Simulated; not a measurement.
Molecular dynamics of GeH₄ClOF (part 1 of 3)

GeH₄ClOF, computed with RKS B3LYP/def2-SVP.

It belongs to a series of runs on one base structure; here: dynamics from the highest image of the converged band. Figures and captions count atoms from 1; the log counts them from 0 in places.

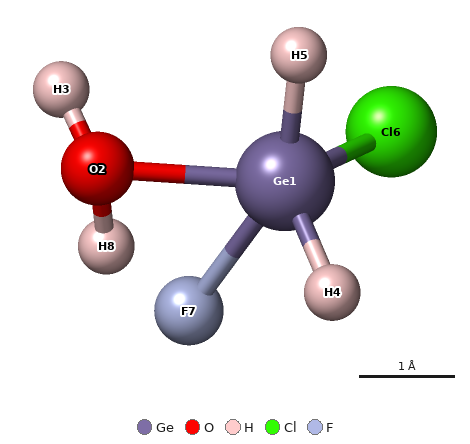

*The starting structure (ball-and-stick view, seen at a tilt; atoms are numbered from 1 in the order of the input). Sticks mark near contacts.*

## The input
```yaml
crystal:
  periodic: [false, false, false]
  atoms:
    - { symbol: Ge, position_ang: [0.039707, -0.187163, -0.040917] }
    - { symbol: O, position_ang: [0.079052, -0.09728, 1.95038] }
    - { symbol: H, position_ang: [-0.780652, -0.020741, 2.390436] }
    - { symbol: H, position_ang: [1.430727, 0.085348, -0.617312] }
    - { symbol: H, position_ang: [-0.851231, 1.083757, -0.098652] }
    - { symbol: Cl, position_ang: [-1.253146, -1.557778, -1.139474] }
    - { symbol: F, position_ang: [0.84849, -1.86317, 0.881807] }
    - { symbol: H, position_ang: [0.490452, -1.149372, 1.803231] }
basis:
  gaussian: { orbitals: def2-SVP }
hamiltonian:
  xc: b3lyp
md:
  timestep: 0.5
  n_steps: 200
  ensemble: nve
  temperature: 100.0
  initial_velocities: maxwell_boltzmann
  seed: 5312
```

Hardware: 2 threads of Arm Neoverse V1, 24 GiB of memory available, shared host.

Launched with:
```bash
dft run input.yaml --threads 2 --pin off --max-ram 3072MiB --backend cpu --events-out ev --progress --plain --runs-dir out
```

## Output
```
Engine: dft, aarch64-unknown-linux-gnu
Functional definition: B3LYP
  parameter a0 = 0.2
  parameter ax = 0.72
  parameter ac = 0.81
  exchange = (1 - a0 - ax)*slater_x + ax*b88_x + a0*exact_x
  correlation = (1 - ac)*vwn_rpa_c + ac*lyp_c
1007 factors; integrals over basis functions are off by at most 3.1e-4 eV
mean field evaluation 1: about -73853.0301 eV, gradient 5.5e1 eV
mean field evaluation 2: about -73845.0111 eV, gradient 8.7e1 eV
mean field evaluation 4: about -73857.7548 eV, gradient 4.3e0 eV
mean field evaluation 8: about -73857.7972 eV, gradient 5.9e-2 eV
mean field -73857.79717771 eV, -2714.2239836679 hartree, gradient 3.4e-5 eV, S^2 0.000000; 0 other end points of the search recorded, 0 dependent functions left out
the calculation of the forces begins
reference -73857.79739984 eV, -2714.2239918309 hartree; 35, 35 occupied and 63, 63 virtual orbitals, 1007 factors
md step     0: t =     0.00 fs  T =   100.0 K  F+E_penalty+E_count = -73857.79717771 eV  E_kin = 0.077556 eV  conserved = -73857.71962171 eV  (26 SCF iters)
these checks for a lower state are left out or cut short: starts, cluster_reference, orbital_swaps, neighbouring_geometries, increment
1007 factors; integrals over basis functions are off by at most 3.1e-4 eV
mean field evaluation 16: about -73857.7832 eV, gradient 5.5e-1 eV
mean field -73857.79659511 eV, -2714.2239622578 hartree, gradient 1.1e-5 eV, S^2 0.000000; 0 other end points of the search recorded, 0 dependent functions left out
the calculation of the forces begins
reference -73857.79681739 eV, -2714.2239704264 hartree; 35, 35 occupied and 63, 63 virtual orbitals, 1007 factors
md step     1: t =     0.50 fs  T =    99.3 K  F+E_penalty+E_count = -73857.79659511 eV  E_kin = 0.076976 eV  conserved = -73857.71961892 eV  (25 SCF iters)
[... from here on the SCF iterations and repeated set-up lines of each step are left out, up to the last step ...]
md step     2: t =     1.00 fs  T =    97.1 K  F+E_penalty+E_count = -73857.79491096 eV  E_kin = 0.075300 eV  conserved = -73857.71961080 eV  (25 SCF iters)
md step     3: t =     1.50 fs  T =    93.7 K  F+E_penalty+E_count = -73857.79225487 eV  E_kin = 0.072656 eV  conserved = -73857.71959858 eV  (25 SCF iters)
md step     4: t =     2.00 fs  T =    89.3 K  F+E_penalty+E_count = -73857.78882198 eV  E_kin = 0.069238 eV  conserved = -73857.71958406 eV  (25 SCF iters)
md step     5: t =     2.50 fs  T =    84.2 K  F+E_penalty+E_count = -73857.78484650 eV  E_kin = 0.065278 eV  conserved = -73857.71956869 eV  (25 SCF iters)
md step     6: t =     3.00 fs  T =    78.7 K  F+E_penalty+E_count = -73857.78057466 eV  E_kin = 0.061020 eV  conserved = -73857.71955420 eV  (25 SCF iters)
md step     7: t =     3.50 fs  T =    73.1 K  F+E_penalty+E_count = -73857.77623783 eV  E_kin = 0.056696 eV  conserved = -73857.71954213 eV  (24 SCF iters)
md step     8: t =     4.00 fs  T =    67.7 K  F+E_penalty+E_count = -73857.77202991 eV  E_kin = 0.052497 eV  conserved = -73857.71953338 eV  (24 SCF iters)
md step     9: t =     4.50 fs  T =    62.6 K  F+E_penalty+E_count = -73857.76809163 eV  E_kin = 0.048563 eV  conserved = -73857.71952846 eV  (24 SCF iters)
md step    10: t =     5.00 fs  T =    58.0 K  F+E_penalty+E_count = -73857.76450236 eV  E_kin = 0.044975 eV  conserved = -73857.71952738 eV  (24 SCF iters)
md step    11: t =     5.50 fs  T =    53.8 K  F+E_penalty+E_count = -73857.76128047 eV  E_kin = 0.041751 eV  conserved = -73857.71952967 eV  (24 SCF iters)
md step    12: t =     6.00 fs  T =    50.1 K  F+E_penalty+E_count = -73857.75839177 eV  E_kin = 0.038858 eV  conserved = -73857.71953420 eV  (24 SCF iters)
md step    13: t =     6.50 fs  T =    46.7 K  F+E_penalty+E_count = -73857.75576526 eV  E_kin = 0.036226 eV  conserved = -73857.71953915 eV  (24 SCF iters)
md step    14: t =     7.00 fs  T =    43.5 K  F+E_penalty+E_count = -73857.75331648 eV  E_kin = 0.033772 eV  conserved = -73857.71954403 eV  (24 SCF iters)
md step    15: t =     7.50 fs  T =    40.5 K  F+E_penalty+E_count = -73857.75096858 eV  E_kin = 0.031422 eV  conserved = -73857.71954705 eV  (24 SCF iters)
md step    16: t =     8.00 fs  T =    37.6 K  F+E_penalty+E_count = -73857.74867681 eV  E_kin = 0.029130 eV  conserved = -73857.71954694 eV  (24 SCF iters)
md step    17: t =     8.50 fs  T =    34.7 K  F+E_penalty+E_count = -73857.74644636 eV  E_kin = 0.026903 eV  conserved = -73857.71954329 eV  (24 SCF iters)
md step    18: t =     9.00 fs  T =    32.0 K  F+E_penalty+E_count = -73857.74434030 eV  E_kin = 0.024804 eV  conserved = -73857.71953593 eV  (24 SCF iters)
md step    19: t =     9.50 fs  T =    29.6 K  F+E_penalty+E_count = -73857.74247752 eV  E_kin = 0.022951 eV  conserved = -73857.71952614 eV  (25 SCF iters)
md step    20: t =    10.00 fs  T =    27.7 K  F+E_penalty+E_count = -73857.74101575 eV  E_kin = 0.021500 eV  conserved = -73857.71951561 eV  (24 SCF iters)
md step    21: t =    10.50 fs  T =    26.6 K  F+E_penalty+E_count = -73857.74012445 eV  E_kin = 0.020618 eV  conserved = -73857.71950618 eV  (27 SCF iters)
md step    22: t =    11.00 fs  T =    26.4 K  F+E_penalty+E_count = -73857.73995220 eV  E_kin = 0.020452 eV  conserved = -73857.71950015 eV  (24 SCF iters)
md step    23: t =    11.50 fs  T =    27.2 K  F+E_penalty+E_count = -73857.74059333 eV  E_kin = 0.021094 eV  conserved = -73857.71949905 eV  (24 SCF iters)
md step    24: t =    12.00 fs  T =    29.1 K  F+E_penalty+E_count = -73857.74206393 eV  E_kin = 0.022560 eV  conserved = -73857.71950352 eV  (23 SCF iters)
md step    25: t =    12.50 fs  T =    32.0 K  F+E_penalty+E_count = -73857.74429222 eV  E_kin = 0.024779 eV  conserved = -73857.71951304 eV  (24 SCF iters)
md step    26: t =    13.00 fs  T =    35.6 K  F+E_penalty+E_count = -73857.74712662 eV  E_kin = 0.027600 eV  conserved = -73857.71952630 eV  (25 SCF iters)
md step    27: t =    13.50 fs  T =    39.7 K  F+E_penalty+E_count = -73857.75035892 eV  E_kin = 0.030818 eV  conserved = -73857.71954065 eV  (25 SCF iters)
md step    28: t =    14.00 fs  T =    44.1 K  F+E_penalty+E_count = -73857.75376031 eV  E_kin = 0.034207 eV  conserved = -73857.71955380 eV  (25 SCF iters)
md step    29: t =    14.50 fs  T =    48.4 K  F+E_penalty+E_count = -73857.75711891 eV  E_kin = 0.037555 eV  conserved = -73857.71956381 eV  (25 SCF iters)
md step    30: t =    15.00 fs  T =    52.5 K  F+E_penalty+E_count = -73857.76027278 eV  E_kin = 0.040704 eV  conserved = -73857.71956920 eV  (25 SCF iters)
md step    31: t =    15.50 fs  T =    56.2 K  F+E_penalty+E_count = -73857.76313293 eV  E_kin = 0.043564 eV  conserved = -73857.71956943 eV  (24 SCF iters)
md step    32: t =    16.00 fs  T =    59.5 K  F+E_penalty+E_count = -73857.76569190 eV  E_kin = 0.046127 eV  conserved = -73857.71956488 eV  (25 SCF iters)
md step    33: t =    16.50 fs  T =    62.5 K  F+E_penalty+E_count = -73857.76801844 eV  E_kin = 0.048462 eV  conserved = -73857.71955664 eV  (25 SCF iters)
md step    34: t =    17.00 fs  T =    65.4 K  F+E_penalty+E_count = -73857.77024088 eV  E_kin = 0.050695 eV  conserved = -73857.71954634 eV  (25 SCF iters)
md step    35: t =    17.50 fs  T =    68.3 K  F+E_penalty+E_count = -73857.77252246 eV  E_kin = 0.052987 eV  conserved = -73857.71953552 eV  (25 SCF iters)
md step    36: t =    18.00 fs  T =    71.6 K  F+E_penalty+E_count = -73857.77503472 eV  E_kin = 0.055509 eV  conserved = -73857.71952590 eV  (24 SCF iters)
md step    37: t =    18.50 fs  T =    75.3 K  F+E_penalty+E_count = -73857.77793071 eV  E_kin = 0.058412 eV  conserved = -73857.71951881 eV  (24 SCF iters)
md step    38: t =    19.00 fs  T =    79.7 K  F+E_penalty+E_count = -73857.78132324 eV  E_kin = 0.061808 eV  conserved = -73857.71951526 eV  (24 SCF iters)
md step    39: t =    19.50 fs  T =    84.8 K  F+E_penalty+E_count = -73857.78526906 eV  E_kin = 0.065753 eV  conserved = -73857.71951586 eV  (24 SCF iters)
md step    40: t =    20.00 fs  T =    90.6 K  F+E_penalty+E_count = -73857.78976045 eV  E_kin = 0.070240 eV  conserved = -73857.71952057 eV  (25 SCF iters)
md step    41: t =    20.50 fs  T =    97.0 K  F+E_penalty+E_count = -73857.79472528 eV  E_kin = 0.075196 eV  conserved = -73857.71952909 eV  (25 SCF iters)
md step    42: t =    21.00 fs  T =   103.8 K  F+E_penalty+E_count = -73857.80003400 eV  E_kin = 0.080494 eV  conserved = -73857.71954020 eV  (27 SCF iters)
md step    43: t =    21.50 fs  T =   110.8 K  F+E_penalty+E_count = -73857.80551533 eV  E_kin = 0.085963 eV  conserved = -73857.71955281 eV  (27 SCF iters)
md step    44: t =    22.00 fs  T =   117.9 K  F+E_penalty+E_count = -73857.81097646 eV  E_kin = 0.091411 eV  conserved = -73857.71956537 eV  (27 SCF iters)
md step    45: t =    22.50 fs  T =   124.6 K  F+E_penalty+E_count = -73857.81622855 eV  E_kin = 0.096652 eV  conserved = -73857.71957656 eV  (27 SCF iters)
md step    46: t =    23.00 fs  T =   130.9 K  F+E_penalty+E_count = -73857.82111203 eV  E_kin = 0.101528 eV  conserved = -73857.71958424 eV  (27 SCF iters)
md step    47: t =    23.50 fs  T =   136.6 K  F+E_penalty+E_count = -73857.82552369 eV  E_kin = 0.105936 eV  conserved = -73857.71958789 eV  (27 SCF iters)
md step    48: t =    24.00 fs  T =   141.6 K  F+E_penalty+E_count = -73857.82943386 eV  E_kin = 0.109848 eV  conserved = -73857.71958588 eV  (27 SCF iters)
md step    49: t =    24.50 fs  T =   146.1 K  F+E_penalty+E_count = -73857.83290109 eV  E_kin = 0.113323 eV  conserved = -73857.71957838 eV  (26 SCF iters)
md step    50: t =    25.00 fs  T =   150.2 K  F+E_penalty+E_count = -73857.83607255 eV  E_kin = 0.116506 eV  conserved = -73857.71956620 eV  (27 SCF iters)
md step    51: t =    25.50 fs  T =   154.2 K  F+E_penalty+E_count = -73857.83917414 eV  E_kin = 0.119624 eV  conserved = -73857.71955018 eV  (27 SCF iters)
md step    52: t =    26.00 fs  T =   158.5 K  F+E_penalty+E_count = -73857.84249148 eV  E_kin = 0.122959 eV  conserved = -73857.71953256 eV  (27 SCF iters)
md step    53: t =    26.50 fs  T =   163.5 K  F+E_penalty+E_count = -73857.84633725 eV  E_kin = 0.126822 eV  conserved = -73857.71951503 eV  (27 SCF iters)
md step    54: t =    27.00 fs  T =   169.6 K  F+E_penalty+E_count = -73857.85101349 eV  E_kin = 0.131513 eV  conserved = -73857.71950081 eV  (27 SCF iters)
md step    55: t =    27.50 fs  T =   177.0 K  F+E_penalty+E_count = -73857.85676362 eV  E_kin = 0.137271 eV  conserved = -73857.71949272 eV  (26 SCF iters)
md step    56: t =    28.00 fs  T =   186.0 K  F+E_penalty+E_count = -73857.86372569 eV  E_kin = 0.144232 eV  conserved = -73857.71949325 eV  (27 SCF iters)
md step    57: t =    28.50 fs  T =   196.5 K  F+E_penalty+E_count = -73857.87189412 eV  E_kin = 0.152390 eV  conserved = -73857.71950380 eV  (27 SCF iters)
md step    58: t =    29.00 fs  T =   208.3 K  F+E_penalty+E_count = -73857.88110304 eV  E_kin = 0.161580 eV  conserved = -73857.71952294 eV  (25 SCF iters)
md step    59: t =    29.50 fs  T =   221.1 K  F+E_penalty+E_count = -73857.89104652 eV  E_kin = 0.171499 eV  conserved = -73857.71954753 eV  (24 SCF iters)
md step    60: t =    30.00 fs  T =   234.4 K  F+E_penalty+E_count = -73857.90133451 eV  E_kin = 0.181763 eV  conserved = -73857.71957197 eV  (25 SCF iters)
md step    61: t =    30.50 fs  T =   247.5 K  F+E_penalty+E_count = -73857.91157988 eV  E_kin = 0.191989 eV  conserved = -73857.71959039 eV  (24 SCF iters)
md step    62: t =    31.00 fs  T =   260.3 K  F+E_penalty+E_count = -73857.92149122 eV  E_kin = 0.201893 eV  conserved = -73857.71959789 eV  (25 SCF iters)
md step    63: t =    31.50 fs  T =   272.5 K  F+E_penalty+E_count = -73857.93094765 eV  E_kin = 0.211355 eV  conserved = -73857.71959259 eV  (25 SCF iters)
md step    64: t =    32.00 fs  T =   284.3 K  F+E_penalty+E_count = -73857.94003143 eV  E_kin = 0.220456 eV  conserved = -73857.71957524 eV  (26 SCF iters)
md step    65: t =    32.50 fs  T =   295.9 K  F+E_penalty+E_count = -73857.94901304 eV  E_kin = 0.229463 eV  conserved = -73857.71955020 eV  (25 SCF iters)
md step    66: t =    33.00 fs  T =   307.9 K  F+E_penalty+E_count = -73857.95828770 eV  E_kin = 0.238765 eV  conserved = -73857.71952293 eV  (25 SCF iters)
md step    67: t =    33.50 fs  T =   320.8 K  F+E_penalty+E_count = -73857.96828403 eV  E_kin = 0.248783 eV  conserved = -73857.71950071 eV  (25 SCF iters)
md step    68: t =    34.00 fs  T =   335.1 K  F+E_penalty+E_count = -73857.97935611 eV  E_kin = 0.259867 eV  conserved = -73857.71948917 eV  (25 SCF iters)
md step    69: t =    34.50 fs  T =   351.0 K  F+E_penalty+E_count = -73857.99168785 eV  E_kin = 0.272195 eV  conserved = -73857.71949322 eV  (25 SCF iters)
md step    70: t =    35.00 fs  T =   368.4 K  F+E_penalty+E_count = -73858.00522152 eV  E_kin = 0.285707 eV  conserved = -73857.71951447 eV  (27 SCF iters)
md step    71: t =    35.50 fs  T =   386.9 K  F+E_penalty+E_count = -73858.01963409 eV  E_kin = 0.300083 eV  conserved = -73857.71955100 eV  (26 SCF iters)
md step    72: t =    36.00 fs  T =   405.9 K  F+E_penalty+E_count = -73858.03437308 eV  E_kin = 0.314777 eV  conserved = -73857.71959636 eV  (25 SCF iters)
md step    73: t =    36.50 fs  T =   424.4 K  F+E_penalty+E_count = -73858.04876031 eV  E_kin = 0.329120 eV  conserved = -73857.71963991 eV  (26 SCF iters)
md step    74: t =    37.00 fs  T =   441.6 K  F+E_penalty+E_count = -73858.06215467 eV  E_kin = 0.342485 eV  conserved = -73857.71966998 eV  (26 SCF iters)
md step    75: t =    37.50 fs  T =   457.0 K  F+E_penalty+E_count = -73858.07413452 eV  E_kin = 0.354457 eV  conserved = -73857.71967713 eV  (26 SCF iters)
md step    76: t =    38.00 fs  T =   470.6 K  F+E_penalty+E_count = -73858.08463686 eV  E_kin = 0.364977 eV  conserved = -73857.71965939 eV  (27 SCF iters)
md step    77: t =    38.50 fs  T =   482.7 K  F+E_penalty+E_count = -73858.09397677 eV  E_kin = 0.374351 eV  conserved = -73857.71962558 eV  (27 SCF iters)
md step    78: t =    39.00 fs  T =   494.0 K  F+E_penalty+E_count = -73858.10270344 eV  E_kin = 0.383110 eV  conserved = -73857.71959316 eV  (27 SCF iters)
md step    79: t =    39.50 fs  T =   505.1 K  F+E_penalty+E_count = -73858.11133108 eV  E_kin = 0.391751 eV  conserved = -73857.71957983 eV  (27 SCF iters)
md step    80: t =    40.00 fs  T =   516.4 K  F+E_penalty+E_count = -73858.12007093 eV  E_kin = 0.400477 eV  conserved = -73857.71959350 eV  (27 SCF iters)
md step    81: t =    40.50 fs  T =   527.5 K  F+E_penalty+E_count = -73858.12871461 eV  E_kin = 0.409087 eV  conserved = -73857.71962743 eV  (27 SCF iters)
md step    82: t =    41.00 fs  T =   537.8 K  F+E_penalty+E_count = -73858.13674052 eV  E_kin = 0.417077 eV  conserved = -73857.71966393 eV  (27 SCF iters)
md step    83: t =    41.50 fs  T =   546.6 K  F+E_penalty+E_count = -73858.14358375 eV  E_kin = 0.423898 eV  conserved = -73857.71968541 eV  (27 SCF iters)
md step    84: t =    42.00 fs  T =   553.4 K  F+E_penalty+E_count = -73858.14891365 eV  E_kin = 0.429232 eV  conserved = -73857.71968129 eV  (27 SCF iters)
md step    85: t =    42.50 fs  T =   558.5 K  F+E_penalty+E_count = -73858.15278932 eV  E_kin = 0.433135 eV  conserved = -73857.71965436 eV  (27 SCF iters)
md step    86: t =    43.00 fs  T =   562.2 K  F+E_penalty+E_count = -73858.15563044 eV  E_kin = 0.436015 eV  conserved = -73857.71961548 eV  (27 SCF iters)
md step    87: t =    43.50 fs  T =   565.4 K  F+E_penalty+E_count = -73858.15805005 eV  E_kin = 0.438471 eV  conserved = -73857.71957876 eV  (27 SCF iters)
md step    88: t =    44.00 fs  T =   568.7 K  F+E_penalty+E_count = -73858.16062853 eV  E_kin = 0.441071 eV  conserved = -73857.71955740 eV  (27 SCF iters)
md step    89: t =    44.50 fs  T =   572.7 K  F+E_penalty+E_count = -73858.16370754 eV  E_kin = 0.444148 eV  conserved = -73857.71955904 eV  (27 SCF iters)
md step    90: t =    45.00 fs  T =   577.2 K  F+E_penalty+E_count = -73858.16726725 eV  E_kin = 0.447683 eV  conserved = -73857.71958447 eV  (27 SCF iters)
md step    91: t =    45.50 fs  T =   581.9 K  F+E_penalty+E_count = -73858.17092017 eV  E_kin = 0.451294 eV  conserved = -73857.71962579 eV  (27 SCF iters)
md step    92: t =    46.00 fs  T =   585.9 K  F+E_penalty+E_count = -73858.17404023 eV  E_kin = 0.454373 eV  conserved = -73857.71966707 eV  (27 SCF iters)
md step    93: t =    46.50 fs  T =   588.4 K  F+E_penalty+E_count = -73858.17601502 eV  E_kin = 0.456327 eV  conserved = -73857.71968841 eV  (27 SCF iters)
md step    94: t =    47.00 fs  T =   589.1 K  F+E_penalty+E_count = -73858.17655827 eV  E_kin = 0.456885 eV  conserved = -73857.71967278 eV  (27 SCF iters)
md step    95: t =    47.50 fs  T =   588.4 K  F+E_penalty+E_count = -73858.17596339 eV  E_kin = 0.456346 eV  conserved = -73857.71961704 eV  (26 SCF iters)
md step    96: t =    48.00 fs  T =   587.4 K  F+E_penalty+E_count = -73858.17513800 eV  E_kin = 0.455600 eV  conserved = -73857.71953845 eV  (27 SCF iters)
md step    97: t =    48.50 fs  T =   587.8 K  F+E_penalty+E_count = -73858.17532341 eV  E_kin = 0.455852 eV  conserved = -73857.71947102 eV  (24 SCF iters)
md step    98: t =    49.00 fs  T =   590.7 K  F+E_penalty+E_count = -73858.17757079 eV  E_kin = 0.458123 eV  conserved = -73857.71944759 eV  (25 SCF iters)
md step    99: t =    49.50 fs  T =   596.7 K  F+E_penalty+E_count = -73858.18224467 eV  E_kin = 0.462766 eV  conserved = -73857.71947890 eV  (25 SCF iters)
md step   100: t =    50.00 fs  T =   605.1 K  F+E_penalty+E_count = -73858.18886334 eV  E_kin = 0.469317 eV  conserved = -73857.71954607 eV  (25 SCF iters)
md step   101: t =    50.50 fs  T =   614.7 K  F+E_penalty+E_count = -73858.19638618 eV  E_kin = 0.476773 eV  conserved = -73857.71961304 eV  (24 SCF iters)
md step   102: t =    51.00 fs  T =   624.2 K  F+E_penalty+E_count = -73858.20376312 eV  E_kin = 0.484114 eV  conserved = -73857.71964876 eV  (27 SCF iters)
md step   103: t =    51.50 fs  T =   632.8 K  F+E_penalty+E_count = -73858.21041550 eV  E_kin = 0.490773 eV  conserved = -73857.71964270 eV  (27 SCF iters)
md step   104: t =    52.00 fs  T =   640.6 K  F+E_penalty+E_count = -73858.21641219 eV  E_kin = 0.496807 eV  conserved = -73857.71960520 eV  (27 SCF iters)
md step   105: t =    52.50 fs  T =   648.3 K  F+E_penalty+E_count = -73858.22231894 eV  E_kin = 0.502760 eV  conserved = -73857.71955851 eV  (27 SCF iters)
md step   106: t =    53.00 fs  T =   656.7 K  F+E_penalty+E_count = -73858.22885443 eV  E_kin = 0.509329 eV  conserved = -73857.71952571 eV  (25 SCF iters)
```
